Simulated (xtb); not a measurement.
# CH7N3Si (SMILES [H]/N=C(/N)[SiH2]N): GFN2-xTB

We compute a geometry optimisation of CH7N3Si. 

The calculation is run with xtb 6.7.1.

1 further run of the same task is left out (set aside as unsound or not needed).

**1. Starting point**

The species is CH7N3Si (12 atoms), meant as a singlet with charge 0. SMILES: `[H]/N=C(/N)[SiH2]N`. The shape comes from a force field and isn't a relaxed structure. This is one conformer, not always the lowest. The run starts from this shape.

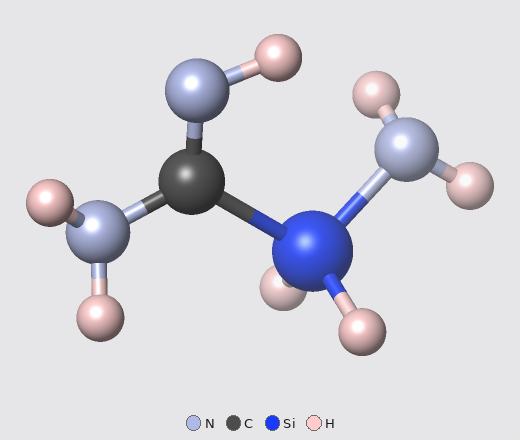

The structure, seen from a chosen angle (nitrogen light blue, carbon dark grey, silicon blue, hydrogen pink).

**2. A geometry optimisation at GFN2-xTB**

Contents of input.inp:

```
$chrg 0
$spin 0
$end
```

Contents of input.xyz:

```xyz
12

N     -1.501000    -0.820900     0.728500
C     -0.274700    -0.844600     0.509000
N      0.378100    -1.961900     0.865900
Si     0.714900     0.660500    -0.327600
N     -0.519300     1.726400    -0.975900
H     -1.913400     0.149300     0.388200
H      1.393500    -1.851200     1.201700
H     -0.107700    -2.541000     1.481000
H      1.471600     0.244000    -1.433800
H      1.471600     1.406600     0.665400
H     -1.024800     1.259600    -1.690800
H     -0.011700     2.518000    -1.377700
```

Launch:

```
$ xtb input.xyz -o --gfn 2 --json --input input.inp > input.out
```

Log:

```text
* xtb version 6.7.1
   ID    Z sym.   atoms
    1    7 N      1, 3, 5
    2    6 C      2
    3   14 Si     4
    4    1 H      6-12

           -------------------------------------------------
          |                Calculation Setup                |
           -------------------------------------------------

          program call               : xtb input.xyz -o --gfn 2 --json --input input.inp
          coordinate file            : input.xyz
          omp threads                :                     1

           -------------------------------------------------
          |                 G F N 2 - x T B                 |
           -------------------------------------------------

      * Hamiltonian:
        H0-scaling (s, p, d)           1.850000    2.230000    2.230000
        zeta-weighting                 0.500000
      * Dispersion:
        s8                             2.700000
        a1                             0.520000
        a2                             5.000000
        s9                             5.000000
      * Repulsion:
        kExp                           1.500000    1.000000
        rExp                           1.000000
      * Coulomb:
        alpha                          2.000000
        third order                    shell-resolved
        anisotropic                    true
        a3                             3.000000
        a5                             4.000000
        cn-shift                       1.200000
        cn-exp                         4.000000
        max-rad                        5.000000

          ...................................................
          :                      SETUP                      :
          :.................................................:
          :  # basis functions                  33          :
          :  # atomic orbitals                  32          :
          :  # shells                           18          :
          :  # electrons                        30          :
          :  max. iterations                   250          :
          :  Hamiltonian                  GFN2-xTB          :
          :  restarted?                      false          :
          :  GBSA solvation                  false          :
          :  PC potential                    false          :
          :  electronic temp.          300.0000000     K    :
          :  accuracy                    1.0000000          :
          :  -> integral cutoff          0.2500000E+02      :
          :  -> integral neglect         0.1000000E-07      :
          :  -> SCF convergence          0.1000000E-05 Eh   :
          :  -> wf. convergence          0.1000000E-03 e    :
          :  Broyden damping             0.4000000          :
          :  net charge                          0          :
          :  unpaired electrons                  0          :
          ...................................................

 iter      E             dE          RMSdq      gap      omega  full diag
   1    -16.3093026 -0.163093E+02  0.486E+00    4.00       0.0  T
   2    -16.3583116 -0.490091E-01  0.243E+00    3.76       1.0  T
   3    -16.3602851 -0.197344E-02  0.180E+00    3.68       1.0  T
[... 9 lines of this table left out ...]
  13    -16.3642195 -0.201432E-09  0.564E-05    3.62     512.0  T

   *** convergence criteria satisfied after 13 iterations ***

         #    Occupation            Energy/Eh            Energy/eV
      -------------------------------------------------------------
         1        2.0000           -0.7334947             -19.9594
       ...           ...                  ...                  ...
         9        2.0000           -0.4606343             -12.5345
        10        2.0000           -0.4515992             -12.2886
        11        2.0000           -0.4429503             -12.0533
[... 8 lines of this table left out ...]
        20                         -0.0456985              -1.2435
       ...                                ...                  ...
        32                          0.8338642              22.6906
      -------------------------------------------------------------
                  HL-Gap            0.1331466 Eh            3.6231 eV
             Fermi-level           -0.2755552 Eh           -7.4982 eV

 SCC (total)                   0 d,  0 h,  0 min,  0.009 sec
 SCC setup                      ...        0 min,  0.000 sec (  1.475%)
 Dispersion                     ...        0 min,  0.000 sec (  0.794%)
 classical contributions        ...        0 min,  0.000 sec (  0.346%)
 integral evaluation            ...        0 min,  0.001 sec ( 13.954%)
 iterations                     ...        0 min,  0.005 sec ( 53.309%)
 molecular gradient             ...        0 min,  0.003 sec ( 28.392%)
 printout                       ...        0 min,  0.000 sec (  1.256%)

[... 3 lines left out ...]
         :: total energy             -16.161595831499 Eh    ::
[... 39 lines left out ...]
          :   energy convergence         0.5000000E-05 Eh   :
          :   grad. convergence          0.1000000E-02 Eh/α :
[... 26 lines left out ...]
 * total energy  :   -16.1615958 Eh     change       -0.4355627E-11 Eh
[... 16 lines left out ...]
 * total energy  :   -16.1787530 Eh     change       -0.1715719E-01 Eh
[... 16 lines left out ...]
 * total energy  :   -16.1825171 Eh     change       -0.3764077E-02 Eh
[... 16 lines left out ...]
 * total energy  :   -16.1835640 Eh     change       -0.1046866E-02 Eh
[... 16 lines left out ...]
 * total energy  :   -16.1840539 Eh     change       -0.4899784E-03 Eh
[... 16 lines left out ...]
 * total energy  :   -16.1843144 Eh     change       -0.2604612E-03 Eh
[... 16 lines left out ...]
 * total energy  :   -16.1844167 Eh     change       -0.1023002E-03 Eh
[... 16 lines left out ...]
 * total energy  :   -16.1844561 Eh     change       -0.3938554E-04 Eh
[... 18 lines left out ...]
 * total energy  :   -16.1844825 Eh     change       -0.2636071E-04 Eh
[... 18 lines left out ...]
 * total energy  :   -16.1845043 Eh     change       -0.2189875E-04 Eh
[... 17 lines left out ...]
 * total energy  :   -16.1845144 Eh     change       -0.1004242E-04 Eh
[... 18 lines left out ...]
 * total energy  :   -16.1845291 Eh     change       -0.1468510E-04 Eh
[... 17 lines left out ...]
 * total energy  :   -16.1845367 Eh     change       -0.7640523E-05 Eh
[... 18 lines left out ...]
 * total energy  :   -16.1845419 Eh     change       -0.5215242E-05 Eh
[... 17 lines left out ...]
 * total energy  :   -16.1845444 Eh     change       -0.2428771E-05 Eh
[... 4 lines left out ...]
   *** GEOMETRY OPTIMIZATION CONVERGED AFTER 15 ITERATIONS ***
[... 2 lines left out ...]
 total energy gain   :        -0.0229485 Eh      -14.4004 kcal/mol
[... 15 lines left out ...]
 final structure:
[... 36 lines left out ...]
          |                Final Singlepoint                |
[... 18 lines left out ...]
          :  -> SCF convergence          0.1000000E-05 Eh   :
          :  -> wf. convergence          0.1000000E-03 e    :
[... 10 lines left out ...]
   *** convergence criteria satisfied after 3 iterations ***
[... 16 lines left out ...]
 SCC (total)                   0 d,  0 h,  0 min,  0.007 sec
 SCC setup                      ...        0 min,  0.000 sec (  1.098%)
 Dispersion                     ...        0 min,  0.000 sec (  0.597%)
 classical contributions        ...        0 min,  0.000 sec (  0.306%)
 integral evaluation            ...        0 min,  0.001 sec ( 18.140%)
 iterations                     ...        0 min,  0.002 sec ( 23.723%)
 molecular gradient             ...        0 min,  0.004 sec ( 52.103%)
 printout                       ...        0 min,  0.000 sec (  3.361%)

         :::::::::::::::::::::::::::::::::::::::::::::::::::::
         ::                     SUMMARY                     ::
         :::::::::::::::::::::::::::::::::::::::::::::::::::::
         :: total energy             -16.184544361772 Eh    ::
         :: gradient norm              0.000590444538 Eh/a0 ::
         :: HOMO-LUMO gap              3.379746264597 eV    ::
         ::.................................................::
         :: SCC energy               -16.387576229957 Eh    ::
         :: -> isotropic ES            0.046636524942 Eh    ::
         :: -> anisotropic ES          0.005711613517 Eh    ::
         :: -> anisotropic XC          0.010466596031 Eh    ::
         :: -> dispersion             -0.007122641792 Eh    ::
         :: repulsion energy           0.203031868185 Eh    ::
         :: add. restraining           0.000000000000 Eh    ::
         :: total charge              -0.000000000000 e     ::
         :::::::::::::::::::::::::::::::::::::::::::::::::::::

           -------------------------------------------------
          |                Property Printout                |
           -------------------------------------------------

    * Orbital Energies and Occupations

         #    Occupation            Energy/Eh            Energy/eV
      -------------------------------------------------------------
         1        2.0000           -0.7281677             -19.8145
       ...           ...                  ...                  ...
         3        2.0000           -0.5979615             -16.2714
         4        2.0000           -0.5843612             -15.9013
         5        2.0000           -0.5472791             -14.8922
[... 20 lines of this table left out ...]
        26                          0.2382579               6.4833
       ...                                ...                  ...
        32                          0.7143001              19.4371
      -------------------------------------------------------------
                  HL-Gap            0.1242034 Eh            3.3797 eV
             Fermi-level           -0.2739546 Eh           -7.4547 eV

     #   Z          covCN         q      C6AA      α(0)
     1   7 N        1.798    -0.390    31.057     8.255
     2   6 C        2.693     0.063    26.558     8.434
     3   7 N        2.668    -0.277    27.148     7.738
[... 8 lines of this table left out ...]
    12   1 H        0.861     0.147     1.423     1.868

 Mol. C6AA /au·bohr⁶  :       1748.041676
 Mol. C8AA /au·bohr⁸  :      50184.582156
 Mol. α(0) /au        :         68.550050

Wiberg/Mayer (AO) data.
largest (>0.10) Wiberg bond orders for each atom

 ---------------------------------------------------------------------------
     #   Z sym  total        # sym  WBO       # sym  WBO       # sym  WBO
 ---------------------------------------------------------------------------
     1   7 N    2.999 --     2 C    1.786     6 H    0.959     3 N    0.160
     2   6 C    3.922 --     1 N    1.786     3 N    1.225     4 Si   0.816
     3   7 N    3.302 --     2 C    1.225     7 H    0.963     8 H    0.944
                             1 N    0.160
     4  14 Si   3.827 --     5 N    1.168    10 H    0.883     9 H    0.878
                             2 C    0.816
     5   7 N    3.208 --     4 Si   1.168    12 H    0.971    11 H    0.963
     6   1 H    0.985 --     1 N    0.959
     7   1 H    0.977 --     3 N    0.963
[... 4 lines of this table left out ...]
    12   1 H    0.978 --     5 N    0.971
 ---------------------------------------------------------------------------

Topologies differ in total number of bonds
Writing topology from bond orders to xtbtopo.mol

molecular dipole:
                 x           y           z       tot (Debye)
 q only:        0.755       0.178      -0.345
   full:        0.917       0.326      -0.505       2.786
molecular quadrupole (traceless):
                xx          xy          yy          xz          yz          zz
 q only:       -2.366      -3.072       2.024       3.061      -3.255       0.342
  q+dip:       -3.061      -4.832       1.518       4.776      -4.489       1.544
   full:       -3.626      -4.470       1.809       5.281      -5.266       1.817

           -------------------------------------------------
          |                Geometry Summary                 |
           -------------------------------------------------

      molecular mass/u    :       89.1719295
   center of mass at/Å    :       -0.0364430      -0.0340873       0.0529613
  moments of inertia/u·Å² :        0.7045503E+02   0.1845190E+03   0.2447867E+03
rotational constants/cm⁻¹ :        0.2392680E+00   0.9135989E-01   0.6886661E-01

 * 9 selected distances

     #   Z          #   Z                                           value/Å
     1   7 N        2   6 C                                       1.2734342
     2   6 C        3   7 N                                       1.3657786
     4  14 Si       5   7 N                                       1.7201557 (max)
     3   7 N        7   1 H                                       1.0041841 (min)
     3   7 N        8   1 H                                       1.0088476
     4  14 Si       9   1 H                                       1.4723809
     4  14 Si      10   1 H                                       1.4648601
     5   7 N       11   1 H                                       1.0077330
     5   7 N       12   1 H                                       1.0069210

 * 4 distinct bonds (by element types)

   Z      Z             #   av. dist./Å        max./Å        min./Å
   1 H    7 N           4     1.0069214     1.0088476     1.0041841
   6 C    7 N           2     1.3196064     1.3657786     1.2734342
   1 H   14 Si          2     1.4686205     1.4723809     1.4648601
   7 N   14 Si          1     1.7201557     1.7201557     1.7201557

optimized geometry written to: xtbopt.xyz

           -------------------------------------------------
          | TOTAL ENERGY              -16.184544361772 Eh   |
          | GRADIENT NORM               0.000590444538 Eh/α |
          | HOMO-LUMO GAP               3.379746264597 eV   |
           -------------------------------------------------

------------------------------------------------------------------------
------------------------------------------------------------------------
 total:
 * wall-time:     0 d,  0 h,  0 min,  0.145 sec
 *  cpu-time:     0 d,  0 h,  0 min,  0.145 sec
 * ratio c/w:     0.999 speedup
 SCF:
 * wall-time:     0 d,  0 h,  0 min,  0.009 sec
 *  cpu-time:     0 d,  0 h,  0 min,  0.009 sec
 * ratio c/w:     1.000 speedup
 ANC optimizer:
 * wall-time:     0 d,  0 h,  0 min,  0.121 sec
 *  cpu-time:     0 d,  0 h,  0 min,  0.121 sec
 * ratio c/w:     1.000 speedup
```

Standard error:

```text
normal termination of xtb
```

Wall time 0.18 s (1 thread of AMD EPYC 7R43 (Zen 3), shared host).

The path in brief:

```csv
step,energy from the first frame kept (eV)
0,0.0000
1,-0.4669
2,-0.5693
3,-0.5978
4,-0.6111
5,-0.6182
6,-0.6210
7,-0.6221
8,-0.6228
9,-0.6234
10,-0.6236
11,-0.6240
12,-0.6243
13,-0.6244
14,-0.6245
```

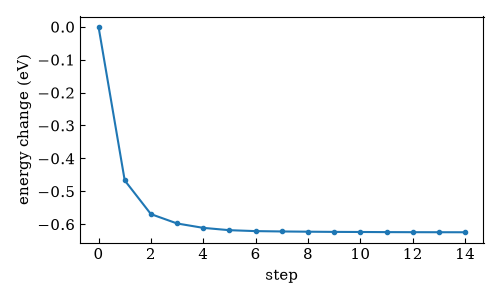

Energy along the run.

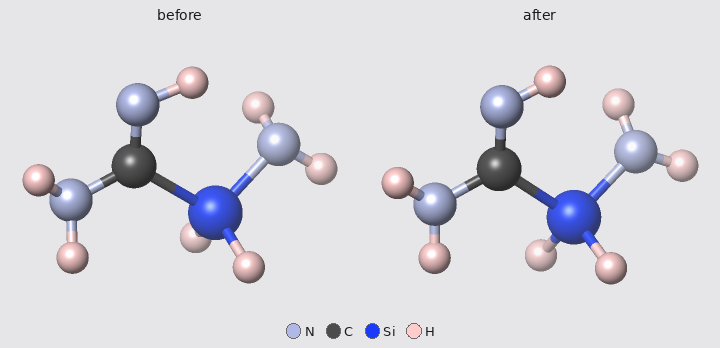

Before and after, at one scale.

After the run. Bond lengths: N1–C2 1.273 Å, C2–N3 1.366 Å, C2–Si4 1.911 Å, Si4–N5 1.720 Å, N1–H6 1.015 Å, N3–H7 1.004 Å, N3–H8 1.009 Å, Si4–H9 1.472 Å, Si4–H10 1.465 Å, N5–H11 1.008 Å, N5–H12 1.007 Å. Some angles: N1–C2–N3 117.2°, N1–C2–Si4 127.3°, N3–C2–Si4 115.4°, C2–Si4–N5 105.2°, C2–N1–H6 113.8°, C2–N3–H7 118.9°, C2–N3–H8 115.9°, C2–Si4–H9 107.7°, C2–Si4–H10 110.8°, N5–Si4–H9 116.9°.

**3. Results**

At GFN2-xTB:

```
                      quantity          value
       total energy at the end   -16.18454 Eh
                 dipole moment         2.79 D
                   HOMO energy       -9.14 eV
                   LUMO energy       -5.76 eV
                 HOMO–LUMO gap        3.38 eV
             dispersion energy  -18.70 kJ/mol
mean polarisability (D4 model)     68.6 bohr³
```

What this shows: At the final geometry: Bond lengths: N1–C2 1.273 Å, C2–N3 1.366 Å, C2–Si4 1.911 Å, Si4–N5 1.720 Å, N1–H6 1.015 Å, N3–H7 1.004 Å, N3–H8 1.009 Å, Si4–H9 1.472 Å, Si4–H10 1.465 Å, N5–H11 1.008 Å, N5–H12 1.007 Å. Some angles: N1–C2–N3 117.2°, N1–C2–Si4 127.3°, N3–C2–Si4 115.4°, C2–Si4–N5 105.2°, C2–N1–H6 113.8°, C2–N3–H7 118.9°, C2–N3–H8 115.9°, C2–Si4–H9 107.7°, C2–Si4–H10 110.8°, N5–Si4–H9 116.9°. The optimisation took 15 steps and changed the energy by -0.624 eV.
